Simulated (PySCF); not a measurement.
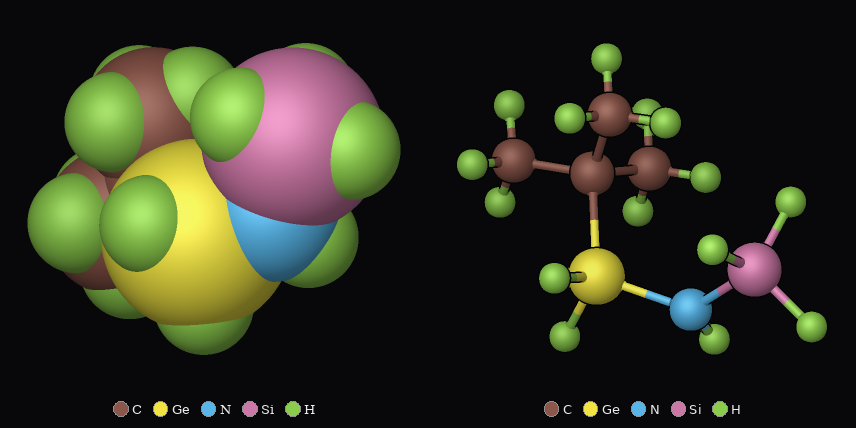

Two views of one molecule.

The geometry was computed by an optimisation with GFN2-xTB. No frequency run is at hand to confirm it as a minimum.

Give the formula.

C₄H₁₅GeNSi, 22 atoms: 4 carbon, 15 hydrogen, 1 germanium, 1 nitrogen and 1 silicon.

Write the SMILES.

C[C](C)(C)[GeH2][NH][SiH3]

Name functional groups in it.

Among them: Si–H bond, Si–N bond.

Which point group does it belong to?

C1.

The parts below concern this one geometry. Atoms keep their numbers from picture to picture.

**Electronic properties**

No frequency run is at hand to confirm it as a minimum. Method: PBE0/pcSseg-1, gas phase (PySCF 2.14.0).

What is the LUMO energy (Kohn–Sham orbital)?

0.32 eV.

Estimate the HOMO energy (Kohn–Sham orbital).

−6.85 eV.

Estimate the dipole moment.

1.12 D.

**NMR shielding**

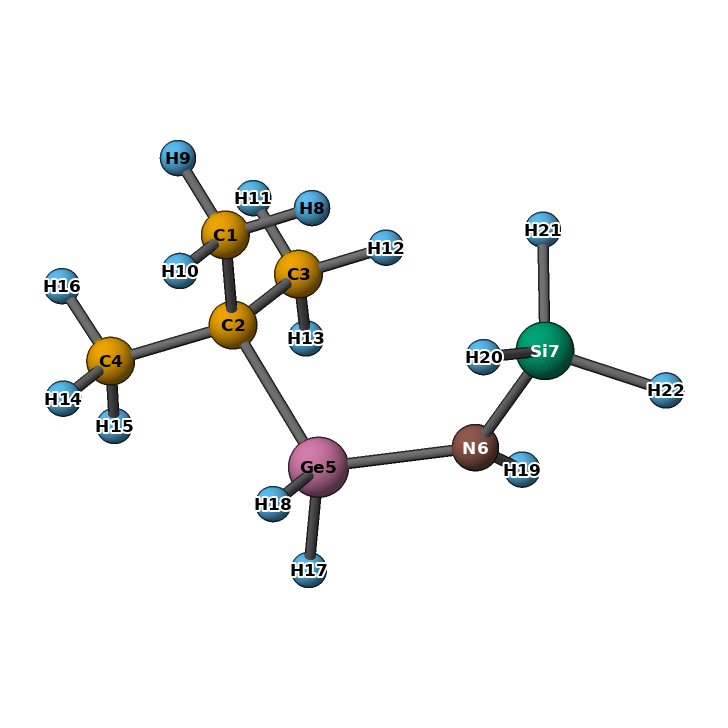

The questions are on isotropic NMR shieldings of the H atoms. No frequency run is at hand to confirm it as a minimum. Properties computed with GIAO PBE0/pcSseg-1 NMR shielding, non-relativistic, gas phase (PySCF 2.14.0).

Which H atom is the most shielded (lowest chemical shift)?

H19 (32.26 ppm).

Which H atom is the least shielded (highest chemical shift)?

H21 (26.62 ppm).

How wide is the range of H shifts?

5.64 ppm.

Give the isotropic NMR shieldings of the H atoms atom by atom.

```tsv
atom	σ (ppm)
H8	30.16
H9	30.76
H10	30.34
H11	30.81
H12	30.19
H13	30.53
H14	30.56
H15	30.57
H16	30.84
H17	27.16
H18	27.19
H19	32.26
H20	27.05
H21	26.62
H22	26.75
```

**Charges**

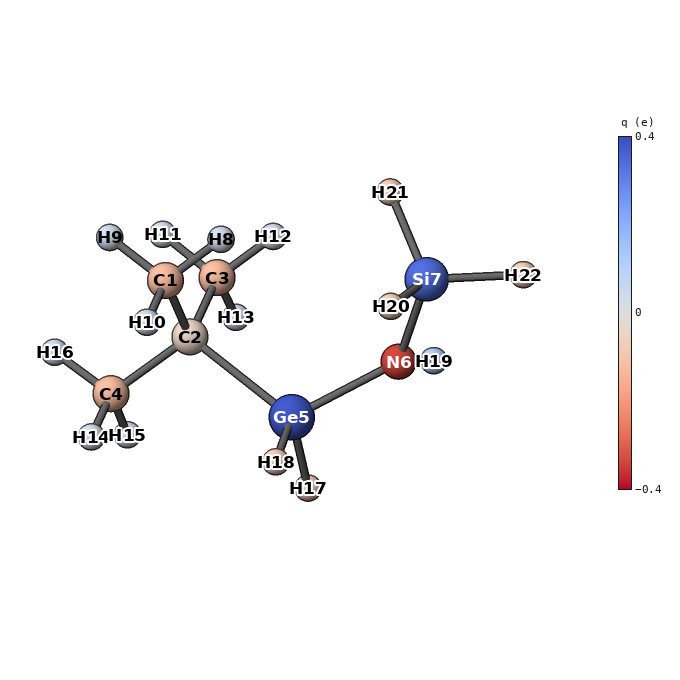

Atoms are coloured by their Hirshfeld charges. No frequency run is at hand to confirm it as a minimum. Properties computed with PBE0/pcSseg-1, gas phase (PySCF 2.14.0).

Which atom carries the highest charge (most positive or least negative)?

Ge5 (0.38 e).

And the lowest?

N6 (−0.33 e).

Give the Hirshfeld charges atom by atom.

```
atom  value (e)
  C1      −0.12
  C2      −0.04
  C3      −0.12
  C4      −0.12
 Ge5       0.38
  N6      −0.33
 Si7       0.34
  H8       0.03
  H9       0.04
 H10       0.04
 H11       0.04
 H12       0.03
 H13       0.04
 H14       0.04
 H15       0.04
 H16       0.04
 H17      −0.08
 H18      −0.07
 H19       0.11
 H20      −0.08
 H21      −0.09
 H22      −0.08
```

The geometry is semi-empirical. Around Ge, Si such bond lengths and angles can be off by a tenth of an ångström or more and by several degrees, and values that hang on the shape move with them.

The PBE0/pcSseg-1 NMR shielding run behind this (22 atoms in its input) took 47 s of wall time on one thread (processor not recorded).
